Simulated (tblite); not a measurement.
# C2H5NSi (SMILES C#CN[SiH3]) at IPEA1-xTB

Aim: the electronic atomisation energy of C2H5NSi at IPEA1-xTB, from 5 runs. 

The calculation is run with tblite 0.8.0.

12 further runs of the same task are left out: 12 set aside as unsound or not needed.

## Step 1: The structure to begin with

The species is C2H5NSi (9 atoms), meant as a singlet with charge 0. As SMILES, `C#CN[SiH3]`. The coordinates come from a GFN2-xTB relaxation.

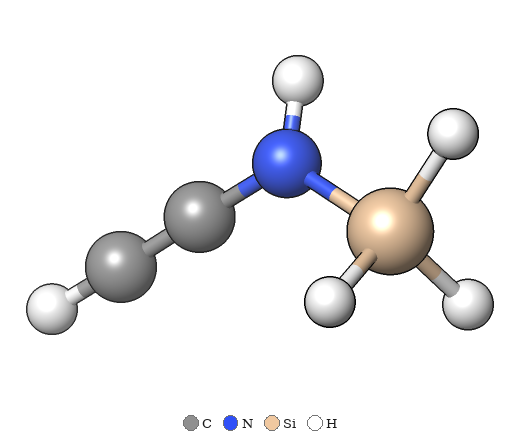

The structure, seen from a chosen angle (carbon grey, nitrogen blue, silicon light orange, hydrogen white).

## Step 2: Energy and gradient at IPEA1-xTB

Contents of run.py:

```python
import json
import numpy as np
from tblite.interface import Calculator
from tblite.interface import symbols_to_numbers

geometry = """
C     -0.719170     1.362050    -1.795520
C     -0.080420     0.887030    -0.898900
N      0.594870     0.350960     0.121860
Si     0.069780    -1.013780     1.049460
H     -1.260510     1.787160    -2.583400
H      1.543500     0.689030     0.191720
H      1.048480    -1.057930     2.135410
H     -1.291900    -0.746180     1.508370
H      0.095360    -2.258340     0.271000
"""
lines = [l.split() for l in geometry.strip().splitlines()]
symbols = [l[0] for l in lines]
numbers = np.array(symbols_to_numbers(symbols))
positions = np.array([l[1:4] for l in lines], float) / 0.5291772

tb = Calculator("IPEA1-xTB", numbers, positions, charge=0, uhf=0)
tb.set("verbosity", 0)
tb.set("accuracy", 0.1)
tb.add("spin-polarization", 1.0)
wfn = tb.singlepoint()

print(f"total energy: {wfn.get('energy') * 627.5095:.8f} kcal/mol")
eps = np.atleast_2d(wfn.get("orbital-energies")) * 27.211386
occ = np.atleast_2d(wfn.get("orbital-occupations"))
filled = occ.sum(axis=0) if eps.shape[0] == 1 else occ[0]
homo = np.nonzero(filled > 0.5)[0].max()
print(f"HOMO {eps[0, homo]:.4f} eV")
if homo + 1 < eps.shape[1]:
    print(f"LUMO {eps[0, homo + 1]:.4f} eV, gap {eps[0, homo + 1] - eps[0, homo]:.4f} eV")
mu = wfn.get("dipole") * 2.541746
print(f"Dipole moment: {np.linalg.norm(mu):.4f} D, components " + " ".join(f"{c:.4f}" for c in mu))
q = wfn.get("charges")
g = wfn.get("gradient")
print("atom     charge      dE/dx        dE/dy        dE/dz   (Eh/bohr)")
for i, s in enumerate(symbols):
    print(f"{s:<2}{i + 1:<3} {q[i]:9.4f} {g[i, 0]:12.7f} {g[i, 1]:12.7f} {g[i, 2]:12.7f}")
print(f"gradient norm {np.linalg.norm(g):.6f} Eh/bohr")
out = {k: np.asarray(wfn.get(k)).tolist() for k in ("energy", "gradient", "charges", "dipole", "orbital-energies", "orbital-occupations")}
out.update(symbols=symbols, positions=(positions * 0.529177210903).tolist())
json.dump(out, open("results.json", "w"))
```

Launch:

```sh
$ python run.py
```

Standard output:

```text
total energy: -8335.03469832 kcal/mol
HOMO -10.9493 eV
LUMO -6.0117 eV, gap 4.9376 eV
Dipole moment: 1.3033 D, components 1.1651 0.5237 -0.2587
atom     charge      dE/dx        dE/dy        dE/dz   (Eh/bohr)
C 1     -0.1023   -0.0059698    0.0037802   -0.0076817
C 2      0.0336    0.0130046   -0.0130816    0.0193744
N 3     -0.2380   -0.0000836    0.0193502   -0.0138896
Si4      0.1983    0.0025623    0.0091899   -0.0077978
H 5      0.0694    0.0030741   -0.0020970    0.0043599
H 6      0.2039   -0.0098285   -0.0075884   -0.0000301
H 7     -0.0538    0.0105569    0.0007905    0.0099662
H 8     -0.0545   -0.0140831    0.0029930    0.0045169
H 9     -0.0565    0.0007672   -0.0133368   -0.0088182
gradient norm 0.049255 Eh/bohr
```

Wall time 0.21 s (1 thread of Intel Xeon at 2.70GHz, shared host).

## Step 3: The C atom: the energy at IPEA1-xTB

Contents of input.xyz:

```xyz
1

C      0.000000     0.000000     0.000000
```

Contents of job.py:

```python
# IPEA1-xTB single point
import json
import numpy as np
from tblite.interface import Calculator
from tblite.interface import symbols_to_numbers

symbols = list(map(str, np.loadtxt("input.xyz", skiprows=2, usecols=0, dtype=str, ndmin=1)))
numbers = np.array(symbols_to_numbers(symbols))
positions = np.loadtxt("input.xyz", skiprows=2, usecols=(1, 2, 3), ndmin=2) / 0.5291772

calc = Calculator("IPEA1-xTB", numbers, positions, charge=0, uhf=2)
calc.set("verbosity", 0)
calc.set("accuracy", 0.1)
calc.add("spin-polarization", 1.0)
sp = calc.singlepoint()

print(f"Total energy: {sp.get('energy') * 27.211386:.8f} eV")
eps = np.atleast_2d(sp.get("orbital-energies")) * 27.211386
occ = np.atleast_2d(sp.get("orbital-occupations"))
filled = occ.sum(axis=0) if eps.shape[0] == 1 else occ[0]
homo = np.nonzero(filled > 0.5)[0].max()
print(f"HOMO {eps[0, homo]:.4f} eV")
if homo + 1 < eps.shape[1]:
    print(f"LUMO {eps[0, homo + 1]:.4f} eV, gap {eps[0, homo + 1] - eps[0, homo]:.4f} eV")
mu = sp.get("dipole") * 2.541746
print(f"dipole: {np.linalg.norm(mu):.4f} D, components " + " ".join(f"{c:.4f}" for c in mu))
q = sp.get("charges")
print("Charges:", " ".join(f"{s}{i + 1}={c:+.4f}" for i, (s, c) in enumerate(zip(symbols, q))))
out = {k: np.asarray(sp.get(k)).tolist() for k in ("energy", "gradient", "charges", "dipole", "orbital-energies", "orbital-occupations")}
out.update(symbols=symbols, positions=(positions * 0.529177210903).tolist())
json.dump(out, open("results.json", "w"))
```

Run the same way, it converges to -1.93940 Eh (log not shown).

## Step 4: The H atom: the energy at IPEA1-xTB

Contents of start.xyz:

```xyz
1

H      0.000000     0.000000     0.000000
```

Contents of script.py:

```python
# IPEA1-xTB single point with ASE
import json
import numpy as np
from ase.io import read
from tblite.ase import TBLite
from ase.units import Hartree
from ase.units import Debye

molecule = read("start.xyz")
start = molecule.get_positions()

molecule.calc = TBLite(
    method="IPEA1-xTB",
    multiplicity=2,
    accuracy=0.1,
    spin_polarization=1.0,
)
print(f"Energy: {molecule.get_potential_energy() / Hartree:.6f} Eh")
print(f"Dipole: {np.linalg.norm(molecule.get_dipole_moment()) / Debye:.4f} D")
for a, q in zip(molecule, molecule.get_charges()):
    print(f"{a.symbol}{a.index + 1} {q:+.4f}")
json.dump(dict(energy=molecule.get_potential_energy(), forces=molecule.get_forces().tolist(), dipole=molecule.get_dipole_moment().tolist(), charges=molecule.get_charges().tolist(),
               symbols=molecule.get_chemical_symbols(), start=start.tolist(), final=molecule.positions.tolist()), open("results.json", "w"))
```

Run the same way, it converges to -0.42249 Eh (log not shown).

## Step 5: The N atom: the energy at IPEA1-xTB

Contents of xtb_job.py:

```python
import json
import numpy as np
from tblite.interface import Calculator
from tblite.interface import symbols_to_numbers

geometry = """
N      0.000000     0.000000     0.000000
"""
lines = [l.split() for l in geometry.strip().splitlines()]
symbols = [l[0] for l in lines]
numbers = np.array(symbols_to_numbers(symbols))
positions = np.array([l[1:4] for l in lines], float) / 0.5291772

calc = Calculator("IPEA1-xTB", numbers, positions, charge=0, uhf=3)
calc.set("accuracy", 0.1)
calc.add("spin-polarization", 1.0)
wfn = calc.singlepoint()

print(f"E(total): {wfn.get('energy') * 2625.4996:.8f} kJ/mol")
eps = np.atleast_2d(wfn.get("orbital-energies")) * 27.211386
occ = np.atleast_2d(wfn.get("orbital-occupations"))
filled = occ.sum(axis=0) if eps.shape[0] == 1 else occ[0]
homo = np.nonzero(filled > 0.5)[0].max()
print(f"HOMO {eps[0, homo]:.4f} eV")
if homo + 1 < eps.shape[1]:
    print(f"LUMO {eps[0, homo + 1]:.4f} eV, gap {eps[0, homo + 1] - eps[0, homo]:.4f} eV")
mu = wfn.get("dipole") * 2.541746
print(f"|mu|: {np.linalg.norm(mu):.4f} D, components " + " ".join(f"{c:.4f}" for c in mu))
q = wfn.get("charges")
print("Charges:", " ".join(f"{s}{i + 1}={c:+.4f}" for i, (s, c) in enumerate(zip(symbols, q))))
out = {k: np.asarray(wfn.get(k)).tolist() for k in ("energy", "gradient", "charges", "dipole", "orbital-energies", "orbital-occupations")}
out.update(symbols=symbols, positions=(positions * 0.529177210903).tolist())
json.dump(out, open("results.json", "w"))
```

Run the same way, it converges to -3.47198 Eh (log not shown).

## Step 6: The Si atom: a single-point energy at IPEA1-xTB

Contents of run.py:

```python
import json
import numpy as np
from ase import Atoms
from ase.units import Bohr
from tblite.ase import TBLite
from ase.units import kJ, mol as mol_
from ase.units import Debye

molecule = Atoms(["Si"], positions=Bohr * np.array([
    [0.000000, 0.000000, 0.000000],
]))
start = molecule.get_positions()

molecule.calc = TBLite(
    method="IPEA1-xTB",
    multiplicity=3,
    accuracy=0.1,
    spin_polarization=1.0,
    verbosity=0,
)
print(f"Energy: {molecule.get_potential_energy() / (kJ / mol_):.6f} kJ/mol")
print(f"Dipole: {np.linalg.norm(molecule.get_dipole_moment()) / Debye:.4f} D")
print("Charges:", np.round(molecule.get_charges(), 4))
json.dump(dict(energy=molecule.get_potential_energy(), forces=molecule.get_forces().tolist(), dipole=molecule.get_dipole_moment().tolist(), charges=molecule.get_charges().tolist(),
               symbols=molecule.get_chemical_symbols(), start=start.tolist(), final=molecule.positions.tolist()), open("results.json", "w"))
```

Run the same way, it converges to -1.65220 Eh (log not shown).

## Step 7: Results

At IPEA1-xTB:

```
                                     quantity         value
                       molecule: total energy  -13.28272 Eh
                      molecule: dipole moment        1.30 D
                        molecule: HOMO energy     -10.95 eV
                        molecule: LUMO energy      -6.01 eV
                      molecule: HOMO–LUMO gap       4.94 eV
           molecule: largest force on an atom    1.376 eV/Å
                         C atom: total energy   -1.93940 Eh
                        C atom: dipole moment        0.00 D
C atom: HOMO energy (as the program lists it)     -11.01 eV
C atom: LUMO energy (as the program lists it)      -4.73 eV
             C atom: largest force on an atom    0.000 eV/Å
                         H atom: total energy   -0.42249 Eh
                        H atom: dipole moment        0.00 D
             H atom: largest force on an atom    0.000 eV/Å
                         N atom: total energy   -3.47198 Eh
                        N atom: dipole moment        0.00 D
N atom: HOMO energy (as the program lists it)     -16.50 eV
N atom: LUMO energy (as the program lists it)      -8.13 eV
             N atom: largest force on an atom    0.000 eV/Å
                        Si atom: total energy   -1.65220 Eh
                       Si atom: dipole moment        0.00 D
            Si atom: largest force on an atom    0.000 eV/Å
                electronic atomisation energy     58.975 eV
```

**Reading.** Taking the molecule apart into free atoms costs 58.98 eV (1360 kcal/mol), before zero-point energy and without spin-orbit coupling. The largest force (molecule) is 1.38 eV/Å: the shape isn't a stationary point for this species at this level. Tight-binding and semi-empirical models aren't fitted to free atoms, so this value can be far from the true one. Mulliken charges (molecule) run from -0.24 on N3 to +0.20 on H6.
